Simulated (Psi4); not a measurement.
# C2H5I (iodoethane): PBE0/def2-SVP (core potential)

What is the vertical singlet–triplet gap of C2H5I (iodoethane) at PBE0/def2-SVP (core potential)? 

The calculation is run with Psi4 1.11.

1 further run of the same task is left out (set aside as unsound or not needed).

**1. The structure to begin with**

The species is C2H5I (8 atoms), meant as a singlet with charge 0. SMILES: `CCI`. Geometry: relaxed at PBE0-D4/def2-TZVP.

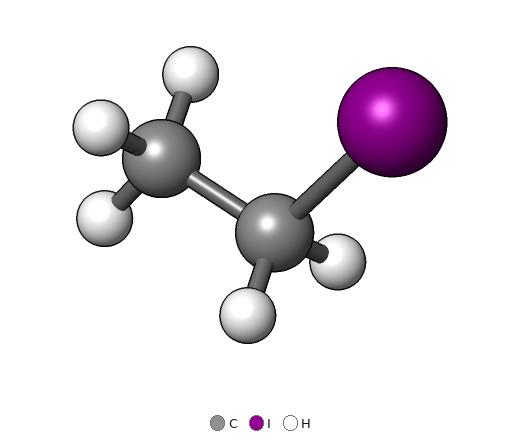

The structure, seen from a chosen angle (carbon grey, iodine purple, hydrogen white).

**2. Energy and forces at PBE0/def2-SVP (core potential)**

Contents of job.in:

```
memory 1.6 GB

molecule {
  0 1
  C
  C 1 1.506719
  I 2 2.149078 1 112.07735
  H 1 1.095236 2 109.36811 3 179.99924
  H 1 1.090897 4 108.10332 2 121.56597
  H 1 1.090893 5 108.16409 4 -116.82899
  H 2 1.087819 1 112.73249 6 -178.36799
  H 2 1.087807 7 109.24743 1 126.16242
  symmetry c1
}

set globals {
  basis                def2-SVP
  puream               true
  e_convergence        1e-09
  d_convergence        1e-08
  scf_type             pk
  dft_radial_points    99
  dft_spherical_points 590
}

E, wfn = gradient("pbe0", return_wfn=True)
oeprop(wfn, "DIPOLE", "QUADRUPOLE", "LOWDIN_CHARGES", title="PBE0")
```

Launch:

```bash
$ psi4 job.in job.out -n 1
```

job.out, cut to the lines that bear on the results:

```text
[...]
    !!!  WARNING: ECP capability is in beta. Please check occupations closely.  !!!
[...]
  Running in c1 symmetry.
[...]
  Nuclear repulsion =  121.359113603985833
[...]
  Multiplicity = 1
[...]
  Nalpha       = 21
  Nbeta        = 21
[...]
    Number of basis functions: 79
[...]
   @RKS iter   1:  -376.51294827401159   -2.87796e+00   8.59699e-03 DIIS/ADIIS
[...]
   @RKS iter  11:  -376.77790341323373   -2.27374e-12   5.91658e-09 DIIS
[...]
    Orbital Energies [Eh]
    ---------------------
    Doubly Occupied:
       1A    -10.285415     2A    -10.242726     3A     -6.885682
       4A     -4.903096     5A     -4.888465     6A     -4.888316
       7A     -1.929895     8A     -1.925212     9A     -1.925063
      10A     -1.912531    11A     -1.912530    12A     -0.811400
      13A     -0.702946    14A     -0.622246    15A     -0.486598
      16A     -0.453303    17A     -0.418379    18A     -0.384239
      19A     -0.342700    20A     -0.262636    21A     -0.261472
[...]
  @RKS Final Energy:  -376.77790341323373
   => Energetics <=
    Nuclear Repulsion Energy =            121.3591136039858327
    One-Electron Energy =                -864.7346054909925215
    Two-Electron Energy =                 393.1200832610227280
    DFT Exchange-Correlation Energy =     -26.5224947872497836
    Empirical Dispersion Energy =           0.0000000000000000
    VV10 Nonlocal Energy =                  0.0000000000000000
    Total Energy =                       -376.7779034132337301
[...]
  -Total Gradient:
     Atom            X                  Y                   Z
    ------   -----------------  -----------------  -----------------
       1        0.000002509887    -0.001151104920    -0.004331944589
       2        0.000007688457     0.003233576890     0.005192973063
       3       -0.000000330745     0.004496000420    -0.002554077811
       4       -0.000000534463    -0.004937337722     0.001925025774
       5        0.004733385981     0.002510126867     0.002451275380
       6       -0.004735690867     0.002510723527     0.002452805129
       7        0.005069407660    -0.003329987708    -0.002565225287
       8       -0.005076435965    -0.003333153116    -0.002568615058
[...]
 Multipole Moments:
 ------------------------------------------------------------------------------------
     Multipole            Electronic (a.u.)      Nuclear  (a.u.)        Total (a.u.)
 ------------------------------------------------------------------------------------
 L = 1.  Multiply by 2.5417464519 to convert [e a0] to [Debye]
 Dipole X            :          0.0000340           -0.0000366           -0.0000026
 Dipole Y            :        -35.2072404           35.8816006            0.6743603
 Dipole Z            :         28.2048706          -28.5587671           -0.3538965
 Magnitude           :                                                    0.7615802
 L = 2.  Multiply by 1.3450342976 to convert [e a0^2] to [Debye ang]
 Quadrupole XX       :        -41.5890680           11.1933607          -30.3957073
 Quadrupole XY       :          0.0001610           -0.0001651           -0.0000041
[...]
```

Run time: 12 s. Hardware: 1 thread of AMD EPYC 9R45 (Zen 5), shared host; peak memory 0.76 GiB.

**3. The triplet: the energy at UPBE0/def2-SVP (core potential)**

Contents of run.py:

```python
import psi4

psi4.set_memory('1600 MB')
psi4.set_num_threads(1)
psi4.set_output_file('c2h5i.out', False)

molecule = psi4.geometry("""
0 3
C     -0.500190     0.582180    -0.299820
C      0.252650    -0.633920     0.174030
I      2.115470    -0.115950     1.112190
H     -1.438760     0.268350    -0.769010
H      0.074520     1.146430    -1.035610
H     -0.741840     1.250300     0.527990
H      0.528870    -1.300840    -0.639770
H     -0.290720    -1.196550     0.930020
units angstrom
symmetry c1
""")

psi4.set_options({
    'basis': 'def2-SVP',
    'reference': 'uks',
    'puream': True,
    'e_convergence': 1e-09,
    'd_convergence': 1e-08,
    'scf_type': 'pk',
    'dft_radial_points': 99,
    'dft_spherical_points': 590,
    'maxiter': 100,
})

result, w = psi4.energy("pbe0", molecule=molecule, return_wfn=True)
psi4.oeprop(w, "DIPOLE", "WIBERG_LOWDIN_INDICES", "LOWDIN_CHARGES", title="PBE0")
print(f'pbe0 energy: {result:.10f} Eh')
```

Launch:

```bash
$ python run.py
```

c2h5i.out, cut to the lines that bear on the results:

```text
[...]
    !!!  WARNING: ECP capability is in beta. Please check occupations closely.  !!!
[...]
  Running in c1 symmetry.
[...]
  Nuclear repulsion =  121.359122213315416
[...]
  Multiplicity = 3
[...]
  Nalpha       = 22
  Nbeta        = 20
[...]
    Number of basis functions: 79
[...]
   @UKS iter   1:  -376.26274928515102   -2.64003e+00   9.86362e-03 ADIIS/DIIS
[...]
   @UKS iter  27:  -376.60944943267475   -6.87237e-11   4.58235e-09 DIIS
[...]
   @S^2 Observed:                2.004597160E+00
[...]
    Orbital Energies [Eh]
    ---------------------
    Alpha Occupied:
       1A    -10.221375     2A    -10.214135     3A     -6.932198
       4A     -4.952511     5A     -4.936762     6A     -4.929990
       7A     -1.979054     8A     -1.975599     9A     -1.970095
      10A     -1.957419    11A     -1.957351    12A     -0.804206
      13A     -0.727878    14A     -0.615278    15A     -0.467474
      16A     -0.442400    17A     -0.397289    18A     -0.372145
      19A     -0.350704    20A     -0.331623    21A     -0.297139
      22A     -0.103562
    Alpha Virtual:
      23A      0.080293    24A      0.121549    25A      0.126427
[...]
  @UKS Final Energy:  -376.60944943267475
   => Energetics <=
    Nuclear Repulsion Energy =            121.3591222133154162
    One-Electron Energy =                -864.0910421282790139
    Two-Electron Energy =                 392.6664278271007333
    DFT Exchange-Correlation Energy =     -26.5439573448119503
    Empirical Dispersion Energy =           0.0000000000000000
    VV10 Nonlocal Energy =                  0.0000000000000000
    Total Energy =                       -376.6094494326747508
[...]
 Multipole Moments:
 ------------------------------------------------------------------------------------
     Multipole            Electronic (a.u.)      Nuclear  (a.u.)        Total (a.u.)
 ------------------------------------------------------------------------------------
 L = 1.  Multiply by 2.5417464519 to convert [e a0] to [Debye]
 Dipole X            :         40.4213782          -40.5608902           -0.1395120
 Dipole Y            :         -2.0284623            1.9714610           -0.0570013
 Dipole Z            :         21.2386813          -21.3077356           -0.0690543
 Magnitude           :                                                    0.1657747
[...]
```

On the terminal:

```text
pbe0 energy: -376.6094494327 Eh
```

It took 29 s on 1 thread of AMD EPYC 9R45 (Zen 5), shared host; peak memory 0.75 GiB.

**4. Results**

At PBE0/def2-SVP (core potential):

| quantity | value |
| --- | --- |
| singlet: total energy | -376.77790 Eh |
| singlet: dipole moment | 1.94 D |
| singlet: HOMO energy | -7.12 eV |
| singlet: LUMO energy | -0.52 eV |
| singlet: HOMO–LUMO gap | 6.59 eV |
| singlet: largest force on an atom | 0.339 eV/Å |
| triplet: total energy | -376.60945 Eh |
| triplet: dipole moment | 0.42 D |
| triplet: HOMO energy (highest over α and β) | -2.82 eV |
| triplet: ⟨S²⟩ | 2.005 |
| vertical energy of the triplet above the singlet | 4.584 eV |

**Reading.** At this shape the triplet lies 4.58 eV (106 kcal/mol) above the singlet. The largest force (singlet) is 0.34 eV/Å: the shape isn't a stationary point for this species at this level.
